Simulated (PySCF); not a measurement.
# C2H3BF2S: NMR shifts at several levels of theory, part 2 of 2

PySCF 2.14.0. Atoms count from 0. Earlier steps stand in the parts before.

### 9 Nuclear shieldings: PBE0/aug-cc-pVDZ

Job settings and geometry (Å):

```
{"job": {"kind": "nmr", "xc": "PBE0", "basis": "aug-cc-pVDZ", "pop": true}, "charge": 0, "multiplicity": 1}
F      2.259543     1.198703     0.228244
B      1.372197     0.235826     0.057698
F      1.824484    -0.950522    -0.304760
C     -0.147195     0.484553     0.261028
C     -1.099933    -0.611642    -0.028848
S     -0.880900     0.505396    -1.428918
H     -0.484871     1.308154     0.898798
H     -0.702538    -1.622473    -0.166658
H     -2.083667    -0.562764     0.447853
```

Method: GIAO PBE0/aug-cc-pVDZ NMR shielding, non-relativistic, gas phase.

Log:

```text
coarse grid: 8920 points
cycle   1  E = -700.3750102988  dE =  8.141e-01  |g| = 5.525e-01  |ddm| = 7.262e+00
cycle   2  E = -700.3294346716  dE =  4.558e-02  |g| = 7.916e-01  |ddm| = 1.877e+00
cycle   3  E = -700.4289926166  dE = -9.956e-02  |g| = 4.894e-02  |ddm| = 9.843e-01
cycle   4  E = -700.4294037442  dE = -4.111e-04  |g| = 2.657e-02  |ddm| = 1.389e-01
cycle   5  E = -700.4295705120  dE = -1.668e-04  |g| = 7.516e-03  |ddm| = 5.788e-02
cycle   6  E = -700.4295873939  dE = -1.688e-05  |g| = 2.187e-03  |ddm| = 1.812e-02
cycle   7  E = -700.4295887804  dE = -1.387e-06  |g| = 3.786e-04  |ddm| = 4.930e-03
final grid: 84696 points
cycle   8  E = -700.4370498174  dE = -3.733e-05  |g| = 7.793e-03  |ddm| = 1.249e-01
cycle   9  E = -700.4370215824  dE =  2.823e-05  |g| = 1.254e-02  |ddm| = 3.803e-02
cycle  10  E = -700.4370659010  dE = -4.432e-05  |g| = 7.132e-04  |ddm| = 2.246e-02
cycle  11  E = -700.4370660398  dE = -1.388e-07  |g| = 2.432e-04  |ddm| = 1.461e-03
cycle  12  E = -700.4370660485  dE = -8.774e-09  |g| = 5.963e-05  |ddm| = 3.860e-04
cycle  13  E = -700.4370660493  dE = -8.090e-10  |g| = 1.365e-05  |ddm| = 1.297e-04
converged SCF energy = -700.4370660493

GIAO shielding tensors (ppm)
atom      isotropic    diamagn.    paramagn.     s11        s22        s33       span
  0 F      272.712     471.439    -198.726    119.572    310.649    387.916    268.344
  1 B       88.136     204.068    -115.932     65.390     91.872    107.147     41.757
  2 F      296.988     451.163    -154.175    164.641    329.299    397.025    232.384
  3 C      179.851     201.287     -21.436    145.942    189.336    204.275     58.334
  4 C      170.258     213.876     -43.617    144.794    177.029    188.951     44.157
  5 S      751.401    1046.485    -295.083    321.732    814.089   1118.383    796.650
  6 H       29.308      32.851      -3.543     23.420     25.385     39.119     15.699
  7 H       28.786      32.066      -3.280     22.742     25.680     37.936     15.194
  8 H       28.831      33.365      -4.534     22.909     24.783     38.800     15.891
```

It took 15 s on 1 thread of Arm Neoverse V2, shared host; peak memory 0.83 GiB.

In short: δ C4 24.9, C3 15.3, F0 -90.7, B1 22.0, H7 2.61, H8 2.56 ppm (means over like atoms).

### 10 Shielding tensors: PBE0/IGLO-III

The job, as its differences from that of step 9:

```diff
@@ -1,2 +1,2 @@
-{"job": {"kind": "nmr", "xc": "PBE0", "basis": "aug-cc-pVDZ", "pop": true}, "charge": 0, "multiplicity": 1}
+{"job": {"kind": "nmr", "xc": "PBE0", "basis": "IGLO-III", "pop": true}, "charge": 0, "multiplicity": 1}
 F      2.259543     1.198703     0.228244
```

Level: GIAO PBE0/IGLO-III NMR shielding, non-relativistic, gas phase.

Log:

```text
coarse grid: 8920 points
cycle   1  E = -700.4757606536  dE =  7.542e-01  |g| = 6.407e-01  |ddm| = 2.399e+00
cycle   2  E = -700.4199446518  dE =  5.582e-02  |g| = 9.190e-01  |ddm| = 6.943e-01
cycle   3  E = -700.5374723022  dE = -1.175e-01  |g| = 5.449e-02  |ddm| = 3.175e-01
cycle   4  E = -700.5377767721  dE = -3.045e-04  |g| = 3.704e-02  |ddm| = 8.270e-02
cycle   5  E = -700.5380863494  dE = -3.096e-04  |g| = 8.258e-03  |ddm| = 2.982e-02
cycle   6  E = -700.5381030442  dE = -1.669e-05  |g| = 3.498e-03  |ddm| = 1.444e-02
cycle   7  E = -700.5381059925  dE = -2.948e-06  |g| = 5.774e-04  |ddm| = 5.316e-03
final grid: 84696 points
cycle   8  E = -700.5441571579  dE = -1.036e-04  |g| = 8.657e-03  |ddm| = 5.155e-02
cycle   9  E = -700.5441337960  dE =  2.336e-05  |g| = 1.240e-02  |ddm| = 1.562e-02
cycle  10  E = -700.5441707851  dE = -3.699e-05  |g| = 1.458e-03  |ddm| = 1.124e-02
cycle  11  E = -700.5441713441  dE = -5.590e-07  |g| = 4.304e-04  |ddm| = 1.554e-03
cycle  12  E = -700.5441713678  dE = -2.370e-08  |g| = 1.160e-04  |ddm| = 1.619e-04
cycle  13  E = -700.5441713698  dE = -2.032e-09  |g| = 1.649e-05  |ddm| = 9.066e-05
cycle  14  E = -700.5441713699  dE = -5.230e-11  |g| = 5.244e-06  |ddm| = 2.171e-05
converged SCF energy = -700.5441713699

GIAO shielding tensors (ppm)
atom      isotropic    diamagn.    paramagn.     s11        s22        s33       span
  0 F      258.822     466.882    -208.060     97.587    303.000    375.879    278.292
  1 B       75.017     191.991    -116.974     52.623     79.543     92.884     40.261
  2 F      285.852     467.691    -181.839    146.688    322.569    388.298    241.610
  3 C      168.892     249.803     -80.910    131.648    178.317    196.712     65.064
  4 C      158.363     251.950     -93.587    131.017    165.112    178.962     47.945
  5 S      711.732    1057.374    -345.643    228.535    775.216   1131.444    902.908
  6 H       29.258      30.446      -1.188     23.206     25.322     39.244     16.038
  7 H       28.729      30.641      -1.912     22.623     25.602     37.962     15.339
  8 H       28.773      29.891      -1.118     22.754     24.696     38.870     16.116
```

Wall time 26 s (1 thread of Arm Neoverse V2, shared host); peak memory 1 GiB.

This run: δ C4 25.4, C3 14.9, F0 -97.7, B1 24.9, H7 2.64, H8 2.60 ppm (means over like atoms).

### 11 Nuclear shieldings: PBE0/pcSseg-0

The job, as its differences from that of step 10:

```diff
@@ -1,2 +1,2 @@
-{"job": {"kind": "nmr", "xc": "PBE0", "basis": "IGLO-III", "pop": true}, "charge": 0, "multiplicity": 1}
+{"job": {"kind": "nmr", "xc": "PBE0", "basis": "pcSseg-0", "pop": true}, "charge": 0, "multiplicity": 1}
 F      2.259543     1.198703     0.228244
```

With the program's defaults for keys left out, this is: GIAO PBE0/pcSseg-0 NMR shielding, non-relativistic, gas phase.

Log:

```text
coarse grid: 8920 points
cycle   1  E = -699.2090820581  dE =  7.540e-01  |g| = 5.291e-01  |ddm| = 3.358e+00
cycle   2  E = -699.1689296376  dE =  4.015e-02  |g| = 7.654e-01  |ddm| = 1.716e+00
cycle   3  E = -699.2653819375  dE = -9.645e-02  |g| = 3.891e-02  |ddm| = 7.934e-01
cycle   4  E = -699.2655616381  dE = -1.797e-04  |g| = 2.754e-02  |ddm| = 6.597e-02
cycle   5  E = -699.2657618719  dE = -2.002e-04  |g| = 4.521e-03  |ddm| = 4.818e-02
cycle   6  E = -699.2657684774  dE = -6.605e-06  |g| = 1.386e-03  |ddm| = 1.282e-02
final grid: 84696 points
cycle   7  E = -699.2438988429  dE = -9.906e-06  |g| = 8.258e-03  |ddm| = 2.489e-02
cycle   8  E = -699.2438829080  dE =  1.593e-05  |g| = 1.136e-02  |ddm| = 2.333e-02
cycle   9  E = -699.2439131251  dE = -3.022e-05  |g| = 7.815e-04  |ddm| = 1.566e-02
cycle  10  E = -699.2439132814  dE = -1.563e-07  |g| = 1.708e-04  |ddm| = 1.338e-03
cycle  11  E = -699.2439132866  dE = -5.209e-09  |g| = 2.467e-05  |ddm| = 1.925e-04
cycle  12  E = -699.2439132867  dE = -1.553e-10  |g| = 1.084e-05  |ddm| = 4.773e-05
converged SCF energy = -699.2439132867

GIAO shielding tensors (ppm)
atom      isotropic    diamagn.    paramagn.     s11        s22        s33       span
  0 F      240.824     471.172    -230.348     48.738    276.827    396.906    348.168
  1 B       79.881     186.893    -107.012     55.030     89.280     95.332     40.301
  2 F      265.220     473.567    -208.348     93.171    304.396    398.092    304.921
  3 C      178.824     263.949     -85.125    138.440    193.702    204.330     65.891
  4 C      167.367     255.444     -88.077    136.240    176.302    189.559     53.319
  5 S      728.517    1053.251    -324.735    231.889    805.904   1147.758    915.869
  6 H       31.163      32.000      -0.837     25.365     27.294     40.831     15.467
  7 H       30.363      29.623       0.740     24.784     27.315     38.989     14.205
  8 H       30.394      30.925      -0.531     25.070     25.866     40.246     15.176
```

Run time: 4.3 s. Hardware: 1 thread of Arm Neoverse V2, shared host; peak memory 0.53 GiB.

This run: δ C4 26.1, C3 14.7, F0 -74.7, B1 25.0, H7 2.47, H8 2.44 ppm (means over like atoms).

### 12 Comparing the runs: NMR shifts

Shifts (ppm) of some atoms, chosen among heavy atoms and hydrogens apart, means over like atoms, with basis size and wall time:

```csv
run,C4,C3,H7,H6,F0,B1,S5,functions,time
PBE0/6-31G*,23.8,13.8,2.54,1.90,-83.6,21.4,-201,94,6.6 s
"PBE0/6-311+G(2d,p)",25.2,15.4,2.63,2.06,-100.5,24.2,-204,188,16 s
PBE0/def2-SVP,23.9,13.9,2.25,1.62,-68.8,22.8,-182,103,6.7 s
PBE0/def2-TZVP,25.1,14.8,2.57,2.02,-94.1,23.7,-208,210,20 s
PBE0/cc-pVDZ,25.3,16.1,2.36,1.69,-78.2,23.1,-206,103,7.5 s
PBE0/cc-pVTZ,25.3,15.3,2.55,1.99,-90.0,23.3,-204,226,24 s
PBE0/aug-cc-pVDZ,24.9,15.3,2.61,2.09,-90.7,22.0,-194,169,15 s
PBE0/IGLO-III,25.4,14.9,2.64,2.12,-97.7,24.9,-193,249,26 s
PBE0/pcSseg-0,26.1,14.7,2.47,1.67,-74.7,25.0,-213,64,4.3 s
```

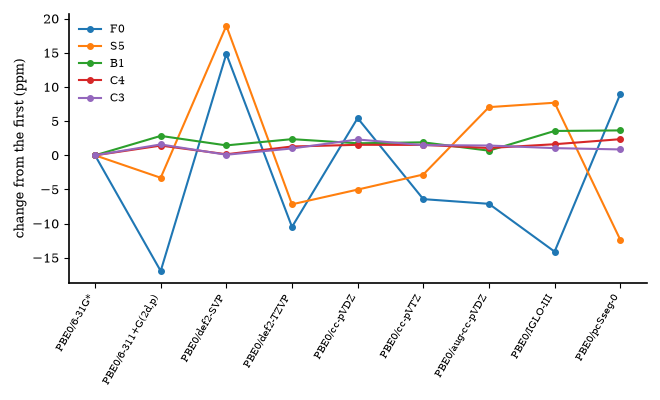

How five of the tabulated atoms move from run to run.

### 13 Outcome

The summary covers parts 1 to 2.

| quantity | value |
| --- | --- |
| point group | C1 |
| rotational constants (main isotopes) | 5.32, 1.95, 1.76 GHz |
| 13C shifts against TMS (PBE0/6-31G*) | 23.8, 13.8 ppm |
| 1H shifts against TMS (PBE0/6-31G*) | 2.54, 2.49, 1.90 ppm |
| 19F shifts against CFCl3 (PBE0/6-31G*, means over atoms taken as alike) | -83.6 ppm |
| 11B shifts against BF3·OEt2 (PBE0/6-31G*) | 21.4 ppm |
| 33S shifts against CS2 (PBE0/6-31G*) | -201 ppm |
| range of the shift of F0 | -100.5 to -68.8 ppm |

**Reading.** Single values in the summary come from the first run of each kind that ended normally (PBE0/6-31G*), which need not be the best level. Relaxing lowered the energy by 0.082 eV in 11 steps; the close pair that moved most is C3–C4, from 1.523 to 1.481 Å. At PBE0/6-31G*: Shielding is most anisotropic at S5 (span 858 ppm, paramagnetic term -308 ppm). Across the 9 runs the shift of F0 (with its like atoms) moves most, between -100.5 (PBE0/6-311+G(2d,p)) and -68.8 ppm (PBE0/def2-SVP). Most of that comes from the computed reference, not from the atom's own shielding.
